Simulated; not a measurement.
## CoSi2/Si/NiSi2: the effect of an inserted layer

Aim: how does a layer inserted at one face change the conductance of CoSi2/Si/NiSi2? The lower electrode is CoSi2 fluorite(111), the upper one NiSi2 fluorite(111); the barrier is Si diamond(111) (whole bilayers). In the first transport cell, after relaxation, the nearest pair of electrode and barrier is Si–Si at 2.38 Å, along the normal, at the lower face and Si–Si at 2.36 Å, along the normal, at the upper one. Added layers are forced onto the same net, whatever their own spacing. All share a net of side 3.79 Å, which strains the lower electrode by +0.0 %, the upper one by -1.3 % and the barrier by -2.0 %, against typed lattice constants near PBE's. The first steps treat the bulk electrodes alone.

Method: PBE DFT, plane waves, PAW files, in the first sound run; inputs show where later runs differ.

### 1. Starting point

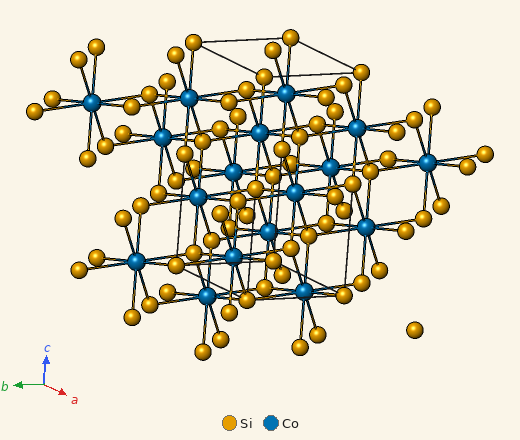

Start, viewed from a free direction; silicon orange, cobalt blue. 2×2×1 cells are drawn. Bonds to atoms that aren't drawn are left out. Some periodic images of atoms are drawn too.

### 2. Layer spacing of the electrode, electrode CoSi2 fluorite(111)

The electrode is held to the junction's net and relaxed along the normal; its spacing is used for the ideal lead layers.

input.yaml reads:

```yaml
crystal:
  lattice:
    - [3.79, 0.0, 0.0]
    - [-1.895, 3.2822362803, 0.0]
    - [0.0, 0.0, 9.283950671]
  atoms:
    - { symbol: Si, position: [0.0, 0.0, 0.0] }
    - { symbol: Co, position: [0.3333333333, 0.6666666667, 0.0833333333] }
    - { symbol: Si, position: [0.6666666667, 0.3333333333, 0.1666666667] }
    - { symbol: Si, position: [0.3333333333, 0.6666666667, 0.3333333333] }
    - { symbol: Co, position: [0.6666666667, 0.3333333333, 0.4166666667] }
    - { symbol: Si, position: [0.0, 0.0, 0.5] }
    - { symbol: Si, position: [0.6666666667, 0.3333333333, 0.6666666667] }
    - { symbol: Co, position: [0.0, 0.0, 0.75] }
    - { symbol: Si, position: [0.3333333333, 0.6666666667, 0.8333333333] }
kpoints:
  mp_grid: { grid: [12, 12, 3] }
scf:
  occupations: { method: fermi_dirac, width: 0.1 }
  max_iter: 150
hamiltonian:
  xc: pbe
relax:
  f_tol: 0.01
  max_steps: 40
  cell: { fix: [a, b, angles] }
```

The run is started by

```
$ dft run input.yaml --threads 8 --pin off --max-ram 24576MiB --backend cpu --events-out ev --progress --plain --runs-dir out
```

Numbers of over 12 decimals in the logs are rounded to 6 here.

Output:

```text
Engine: dft, aarch64-unknown-linux-gnu
Pseudopotentials: kind: paw
Pseudopotential: Si, paw, valence charge 4, recommended cutoff 420 eV (normal), Si.paw
Pseudopotential: Co, paw, valence charge 17, recommended cutoff 420 eV (normal), Co.paw
Functional definition: PBE
  parameter kappa = 0.804
  parameter beta = 0.066725
  exchange = pbe_x(kappa = kappa, mu = beta*pi^2/3)
  correlation = pbe_c(beta = beta)
Crystal: 9 atoms, lattice volume = 115.489 Å³
Basis set: ecut = 420 eV, 2263 PW (Γ), exchange–correlation on 54×54×128 points (8 copies of the dense FFT grid, shifted against one another)
Bands: 47, of which v1, the nominal top of the filled ones, is band 38 counted from 1 (37 counted from 0)
Symmetry: 36 space group operations
Space group: R-3m (ITA 166), of the structure as read, at distance tolerance 4.9e-5 Å
k-points: 50 of 432
Non-local potential: Si, projectors of the file, l = 0: 2, l = 1: 2, l = 2: 2
Non-local potential: Co, projectors of the file, l = 0: 3, l = 1: 2, l = 2: 3, l = 3: 1
PAW form: soft (Blöchl's): semilocal exchange-correlation on the pseudo side does not see the compensation charge
PAW one-centre angular grid: Si, 110 points (default); XC on 64 Gauss nodes
PAW one-centre angular grid: Co, 590 points (default); XC on 64 Gauss nodes
Initial density: superposition of atomic densities (neutral atoms: chi_scale 0, normalization atom), corrected by the library's trained network
Initial wavefunctions: pseudopotential atomic-orbital guess
Functional: x = pbe(κ = 0.804, μ = 0.219515), c = pbe(β = 0.066725)
SCF iter   1: F=—  HF=-19197.599378 eV  |F-HF|=—  |Δ(HF+E_count)|=         —  Δρ=5.15e-3  dr2=3.22e-2  ethr=1.77e-3  ⟨swp⟩=7.3  Hψ=9894  notcnv=0  defer=4
preconditioner: auto → Kerker (q_TF=auto, 2.539 Å⁻¹)  [metal: Δε(μ)=0.034 eV  Ē_g=7.159 eV  σ=0.100 eV  W_gap=0.08  n_scr=36 (ndim 8)  ℏωp=24.7 eV  f_vac=0.003  D(μ)=2.88/eV (n_scr^D=24)]
SCF iter   2: F=—  HF=-19197.598572 eV  |F-HF|=—  |Δ(HF+E_count)|=   8.06e-4  Δρ=3.69e-3  dr2=1.83e-2  ethr=4.30e-5  ⟨swp⟩=1.9  Hψ=3301  notcnv=0  defer=8
SCF iter   3: F=—  HF=-19197.599637 eV  |F-HF|=—  |Δ(HF+E_count)|=   1.06e-3  Δρ=4.97e-3  dr2=1.87e-2  ethr=2.44e-5  ⟨swp⟩=2.0  Hψ=3287  notcnv=0  defer=10
SCF iter   4: F=—  HF=-19197.598288 eV  |F-HF|=—  |Δ(HF+E_count)|=   1.35e-3  Δρ=2.17e-3  dr2=3.88e-3  ethr=2.44e-5  ⟨swp⟩=1.0  Hψ=2295  notcnv=0  defer=10
SCF iter   5: F=—  HF=-19197.598068 eV  |F-HF|=—  |Δ(HF+E_count)|=   2.21e-4  Δρ=9.77e-4  dr2=7.74e-4  ethr=5.17e-6  ⟨swp⟩=1.0  Hψ=2295  notcnv=0  defer=10
SCF iter   6: F=—  HF=-19197.598020 eV  |F-HF|=—  |Δ(HF+E_count)|=   4.76e-5  Δρ=1.71e-4  dr2=2.51e-5  ethr=1.03e-6  ⟨swp⟩=1.9  Hψ=2645  notcnv=0  defer=10
SCF iter   7: F=—  HF=-19197.597964 eV  |F-HF|=—  |Δ(HF+E_count)|=   5.62e-5  Δρ=5.15e-5  dr2=2.43e-6  ethr=3.35e-8  ⟨swp⟩=2.1  Hψ=3270  notcnv=0  defer=10
SCF iter   8: F=-19197.597964 eV  HF=-19197.597964 eV  |F-HF|=5.96e-8  |Δ(HF+E_count)|=   5.16e-8  Δρ=9.22e-6  dr2=6.69e-8  ethr=1.33e-10  ⟨swp⟩=3.4  Hψ=9926  notcnv=0
SCF 1 converged in 8 iterations: F = -19197.597964 eV  dr2 = 6.69e-8
  greatest PAW one-centre occupation: 1.000 electrons in one spin orbital (limit 2), on the Co atom at site 7 (counted from 0), in its partial waves of l = 0
relax step   1: F+E_penalty+E_count = -19197.59796372 eV  Δ(F+E_penalty+E_count) = +0.000e0 eV  max|allowed force component| = 1.347e-2 eV/Å  Δτ_max = 0.0000 Å  P = +0.036 GPa  Ω = 115.489 Å³  fix = [a, b, alpha, beta, gamma]  reactions: a +0.157, b +0.157 GPa  (8 SCF iters, dr2 threshold 1.00e-7 eV, accepted)
Crystal: 9 atoms, lattice volume = 115.427 Å³
Initial density: handed on by an earlier stage of this run
Initial wavefunctions: those handed on with the density
iter 1 solved again at ethr=5.57e-9 eV; its pass at ethr=3.10e-3 eV (dr2=4.18e-6 eV) is discarded
SCF iter   1: F=—  HF=-19197.598145 eV  |F-HF|=—  |Δ(HF+E_count)|=         —  Δρ=9.09e-5  dr2=4.54e-6  ethr=5.57e-9  ⟨swp⟩=3.4  Hψ=11550  notcnv=0
preconditioner: auto → Kerker (q_TF=auto, 2.539 Å⁻¹)  [metal: Δε(μ)=0.028 eV  Ē_g=7.172 eV  σ=0.100 eV  W_gap=0.07  n_scr=36 (ndim 8)  ℏωp=24.7 eV  f_vac=0.000  D(μ)=2.85/eV (n_scr^D=24)]
SCF iter   2: F=—  HF=-19197.598101 eV  |F-HF|=—  |Δ(HF+E_count)|=   4.45e-5  Δρ=4.98e-5  dr2=1.94e-6  ethr=5.57e-9  ⟨swp⟩=1.0  Hψ=2352  notcnv=0
SCF iter   3: F=—  HF=-19197.598100 eV  |F-HF|=—  |Δ(HF+E_count)|=   1.56e-7  Δρ=1.17e-5  dr2=2.02e-7  ethr=2.58e-9  ⟨swp⟩=1.2  Hψ=2604  notcnv=0
iter 4 did not close the SCF: its close was put off for the readings that it lacked (scf_convergence_deferred on its scf_iter line)
SCF iter   4: F=-19197.598100 eV  HF=-19197.598100 eV  |F-HF|=1.69e-8  |Δ(HF+E_count)|=   5.14e-9  Δρ=5.12e-6  dr2=3.76e-8  ethr=2.70e-10  ⟨swp⟩=2.2  Hψ=3470  notcnv=0
iter 5 did not close the SCF: its close was put off for the readings that it lacked (scf_convergence_deferred on its scf_iter line)
SCF iter   5: F=-19197.598100 eV  HF=-19197.598100 eV  |F-HF|=2.38e-9  |Δ(HF+E_count)|=   7.24e-9  Δρ=3.14e-6  dr2=9.49e-9  ethr=5.01e-11  ⟨swp⟩=2.0  Hψ=3325  notcnv=0
SCF iter   6: F=-19197.598100 eV  HF=-19197.598100 eV  |F-HF|=1.06e-10  |Δ(HF+E_count)|=   1.96e-9  Δρ=8.88e-7  dr2=6.34e-10  ethr=1.27e-11  ⟨swp⟩=2.0  Hψ=6814  notcnv=0
SCF 2 converged in 6 iterations: F = -19197.598100 eV  dr2 = 6.34e-10
relax step   2: F+E_penalty+E_count = -19197.59810049 eV  Δ(F+E_penalty+E_count) = -1.368e-4 eV  max|allowed force component| = 9.292e-3 eV/Å  Δτ_max = 0.0008 Å  P = +0.133 GPa  Ω = 115.427 Å³  energy of the carried Pulay correction = +2.742e-5 eV  fix = [a, b, alpha, beta, gamma]  reactions: a +0.232, b +0.232 GPa  (6 SCF iters, dr2 threshold 1.07e-7 eV, accepted)
Crystal: 9 atoms, lattice volume = 115.377 Å³
iter 1 solved again at ethr=8.70e-9 eV; its pass at ethr=3.10e-3 eV (dr2=6.53e-6 eV) is discarded
SCF iter   1: F=—  HF=-19197.598209 eV  |F-HF|=—  |Δ(HF+E_count)|=         —  Δρ=9.63e-5  dr2=6.53e-6  ethr=8.70e-9  ⟨swp⟩=2.7  Hψ=10449  notcnv=0
preconditioner: auto → Kerker (q_TF=auto, 2.539 Å⁻¹)  [metal: Δε(μ)=0.030 eV  Ē_g=7.175 eV  σ=0.100 eV  W_gap=0.07  n_scr=36 (ndim 8)  ℏωp=24.7 eV  f_vac=0.000  D(μ)=2.85/eV (n_scr^D=24)]
SCF iter   2: F=—  HF=-19197.598164 eV  |F-HF|=—  |Δ(HF+E_count)|=   4.49e-5  Δρ=5.52e-5  dr2=2.76e-6  ethr=8.70e-9  ⟨swp⟩=1.0  Hψ=2350  notcnv=0
SCF iter   3: F=—  HF=-19197.598164 eV  |F-HF|=—  |Δ(HF+E_count)|=   3.83e-7  Δρ=1.19e-5  dr2=1.50e-7  ethr=3.68e-9  ⟨swp⟩=2.3  Hψ=3394  notcnv=0
SCF iter   4: F=—  HF=-19197.598164 eV  |F-HF|=—  |Δ(HF+E_count)|=   1.11e-8  Δρ=4.20e-6  dr2=2.94e-8  ethr=2.00e-10  ⟨swp⟩=2.1  Hψ=3562  notcnv=0
iter 5 did not close the SCF: its close was put off for the readings that it lacked (scf_convergence_deferred on its scf_iter line)
SCF iter   5: F=-19197.598164 eV  HF=-19197.598164 eV  |F-HF|=6.04e-10  |Δ(HF+E_count)|=   7.20e-9  Δρ=2.64e-6  dr2=7.13e-9  ethr=3.92e-11  ⟨swp⟩=2.0  Hψ=3267  notcnv=0
SCF iter   6: F=-19197.598164 eV  HF=-19197.598164 eV  |F-HF|=5.46e-11  |Δ(HF+E_count)|=   1.90e-9  Δρ=7.37e-7  dr2=6.00e-10  ethr=9.51e-12  ⟨swp⟩=2.5  Hψ=7713  notcnv=0
SCF 3 converged in 6 iterations: F = -19197.598164 eV  dr2 = 6.00e-10
relax step   3: F+E_penalty+E_count = -19197.59816392 eV  Δ(F+E_penalty+E_count) = -6.342e-5 eV  max|allowed force component| = 1.408e-3 eV/Å  Δτ_max = 0.0011 Å  P = +0.211 GPa  Ω = 115.377 Å³  energy of the carried Pulay correction = +4.952e-5 eV  fix = [a, b, alpha, beta, gamma]  reactions: a +0.308, b +0.308 GPa  (6 SCF iters, dr2 threshold 1.05e-8 eV, accepted)
Initial wavefunctions: pseudopotential atomic-orbital guess (no wavefunctions were taken with the density)
iter 1 solved again at ethr=4.36e-6 eV; its pass at ethr=3.10e-3 eV (dr2=3.27e-3 eV) is discarded
SCF iter   1: F=—  HF=-19197.598165 eV  |F-HF|=—  |Δ(HF+E_count)|=         —  Δρ=4.39e-6  dr2=3.94e-9  ethr=4.36e-6  ⟨swp⟩=2.9  Hψ=14703  notcnv=0
eigensolver tolerance schedule: the retry pair's looser diagonalisation over-reported the residual by 828776.86 of it (diagonalisation noise at an unbounded share of the residual, at the tolerance the schedule requests for it); recorded, not acted on — ethr = c·dr2/N_el stays at c = 1.0e-1
preconditioner: auto → Kerker (q_TF=auto, 2.539 Å⁻¹)  [metal: Δε(μ)=0.029 eV  Ē_g=7.175 eV  σ=0.100 eV  W_gap=0.07  n_scr=36 (ndim 8)  ℏωp=24.7 eV  f_vac=0.000  D(μ)=2.85/eV (n_scr^D=24)]
SCF iter   2: F=—  HF=-19197.598124 eV  |F-HF|=—  |Δ(HF+E_count)|=   4.08e-5  Δρ=1.80e-6  dr2=1.77e-9  ethr=5.26e-12  ⟨swp⟩=4.0  Hψ=6976  notcnv=0
SCF iter   3: F=—  HF=-19197.598124 eV  |F-HF|=—  |Δ(HF+E_count)|=  5.82e-11  Δρ=7.95e-7  dr2=6.14e-10  ethr=2.36e-12  ⟨swp⟩=1.8  Hψ=3859  notcnv=0
SCF iter   4: F=—  HF=-19197.598124 eV  |F-HF|=—  |Δ(HF+E_count)|=  6.18e-11  Δρ=4.36e-7  dr2=1.40e-10  ethr=1.00e-12  ⟨swp⟩=2.4  Hψ=3418  notcnv=0
iter 5 did not close the SCF: its close was put off for the readings that it lacked (scf_convergence_deferred on its scf_iter line)
SCF iter   5: F=-19197.598124 eV  HF=-19197.598124 eV  |F-HF|=1.46e-11  |Δ(HF+E_count)|=  1.46e-11  Δρ=1.54e-7  dr2=3.41e-11  ethr=1.00e-12  ⟨swp⟩=1.0  Hψ=2350  notcnv=0
iter 6 did not close the SCF: its close was put off for the readings that it lacked (scf_convergence_deferred on its scf_iter line)
SCF iter   6: F=-19197.598124 eV  HF=-19197.598124 eV  |F-HF|=3.64e-12  |Δ(HF+E_count)|=  1.09e-11  Δρ=1.02e-7  dr2=8.68e-12  ethr=1.00e-12  ⟨swp⟩=1.0  Hψ=2350  notcnv=0
iter 7 did not close the SCF: its close was put off for the readings that it lacked (scf_convergence_deferred on its scf_iter line)
SCF iter   7: F=-19197.598124 eV  HF=-19197.598124 eV  |F-HF|=3.64e-12  |Δ(HF+E_count)|=  3.64e-12  Δρ=3.74e-8  dr2=1.29e-12  ethr=1.00e-12  ⟨swp⟩=1.0  Hψ=2350  notcnv=0
iter 8 did not close the SCF: its close was put off for the readings that it lacked (scf_convergence_deferred on its scf_iter line)
SCF iter   8: F=-19197.598124 eV  HF=-19197.598124 eV  |F-HF|=3.64e-12  |Δ(HF+E_count)|=    0.00e0  Δρ=1.36e-8  dr2=1.53e-13  ethr=1.00e-12  ⟨swp⟩=1.0  Hψ=2350  notcnv=0
SCF iter   9: F=-19197.598124 eV  HF=-19197.598124 eV  |F-HF|=3.64e-12  |Δ(HF+E_count)|=  3.64e-12  Δρ=3.96e-9  dr2=1.20e-14  ethr=1.00e-12  ⟨swp⟩=1.0  Hψ=4900  notcnv=0
SCF 4 converged in 9 iterations: F = -19197.598124 eV  dr2 = 1.20e-14
relax step   4: F+E_penalty+E_count = -19197.59812448 eV  Δ(F+E_penalty+E_count) = +3.944e-5 eV  max|allowed force component| = 1.412e-3 eV/Å  Δτ_max = 0.0000 Å  P = +0.211 GPa  Ω = 115.377 Å³  fix = [a, b, alpha, beta, gamma]  reactions: a +0.308, b +0.308 GPa  stress off target by 1.65e-2 GPa on what of the cell is left free  SCF on the basis re-selected at this cell (its energy is not comparable with the rows above)  (9 SCF iters)
basis re-selected at this cell: Δ(F+E_penalty+E_count) = +3.944e-5 eV, ΔP = -0.001 GPa vs the last step (what re-selecting the basis moved, of the pressure what is left beyond the Pulay correction that the steps carried, after the strain that the cell walked since its last selection, with what the two solves' SCF thresholds leave and, on support functions, any second-order correction that the steps lacked; it is no m [...]
SCF converged after 9 iterations
Free energy (F): -19197.598124 eV
Harris-Foulkes:  -19197.598124 eV  (|F-HF|=3.64e-12)
Internal energy: -19197.500720 eV  (E = F + TS)
E sigma→0 (E₀):  -19197.549422 eV
Entropy (-TS):   -0.097404 eV (-10.823 meV/atom)
Fermi energy:    12.858933 eV
--- Per-component energies (eV) ---
  E_band       = -853.648271
  E_kinetic    = 1642.316528
  E_local      = -12292.666004  (includes V_loc(G=0)·N_el)
  E_nonlocal   = 1503.684764
  E_hartree    = 5348.254331
  E_xc         = -822.203583
  E_vxc        = -915.638006  (∫ρ·V_xc dr)
  E_paw        = -7624.287515  (= ΣΔE_a)
  E_vpaw       = -1487.854681  (= ΣTr[D̂ρ^β])
  E_aug_tail   = 0.000468  (compensation charges beyond the density's cutoff)
  E_ewald      = -6952.599710
  E_smearing   = -0.097404  (= −TS)
  E_closure    = 0.000000  (closes the sum)
  Σ components = -19197.598124   (vs F -19197.598124, Δ=0.00e0)
--- Forces (eV/Å), atoms counted from 1 ---
  atom   1  Si    -0.00000000     0.00000000     0.00141229
  atom   2  Co    -0.00000000     0.00000000     0.00000000
  atom   3  Si     0.00000000    -0.00000000    -0.00141229
  atom   4  Si     0.00000000     0.00000000     0.00141229
  atom   5  Co     0.00000000     0.00000000    -0.00000000
  atom   6  Si    -0.00000000    -0.00000000    -0.00141229
  atom   7  Si     0.00000000     0.00000000     0.00141229
  atom   8  Co     0.00000000    -0.00000000     0.00000000
  atom   9  Si    -0.00000000    -0.00000000    -0.00141229
  max |Σ_I F_I| component: 4.93e-17 eV/Å
--- Stress (GPa, compression-positive) ---
        0.307721      -0.000000       0.000000
       -0.000000       0.307721       0.000000
        0.000000       0.000000       0.016478
  P = ⅓ Tr σ = 0.2106 GPa (2.106 kbar)
--- Relaxed structure (3 steps of the walk, 3 accepted, 1 SCFs on fresh bases) ---
  F+E_penalty+E_count = -19197.59812448 eV   max|allowed force component| = 1.412e-3 eV/Å   (the final SCF, on the basis selected at the relaxed cell)
  cell:  # Å, volume = 115.3769 Å³
    - [3.790000, 0, 0]
    - [-1.895000, 3.282236, 0]
    - [0, 0, 9.274914]
  atoms:
    - { symbol: Si, position: [0, 0, 0.000203458] }
    - { symbol: Co, position: [0.333333, 0.666667, 0.083333] }
    - { symbol: Si, position: [0.666667, 0.333333, 0.166463] }
    - { symbol: Si, position: [0.333333, 0.666667, 0.333537] }
    - { symbol: Co, position: [0.666667, 0.333333, 0.416667] }
    - { symbol: Si, position: [0, 0, 0.499797] }
    - { symbol: Si, position: [0.666667, 0.333333, 0.666870] }
    - { symbol: Co, position: [0, 0, 0.750000] }
    - { symbol: Si, position: [0.333333, 0.666667, 0.833130] }
```

Run time: 6.9 s. Hardware: 8 threads of Arm Neoverse V2, shared host; peak memory 0.73 GiB.

This run has no spin polarisation, although Co can carry a moment.

Little changed from the start: no atom moved by 0.005 Å and no cell edge by 0.1 %.

Numbers from this step:

- free energy: -19197.5981 eV
- Fermi energy: 12.86 eV
- pressure: 0.2106 GPa

(Continued in part 2 of 8.)

[Logs are printed without paths, hosts, clocks, repeated set-up lines and the standing remarks that a program may print on its own settings, such as how far it seeks lower states.]

[Hosts, paths, dates, database ids (printed as entryN), source tags and the programs' standing remarks are cut or masked in the printed files.]
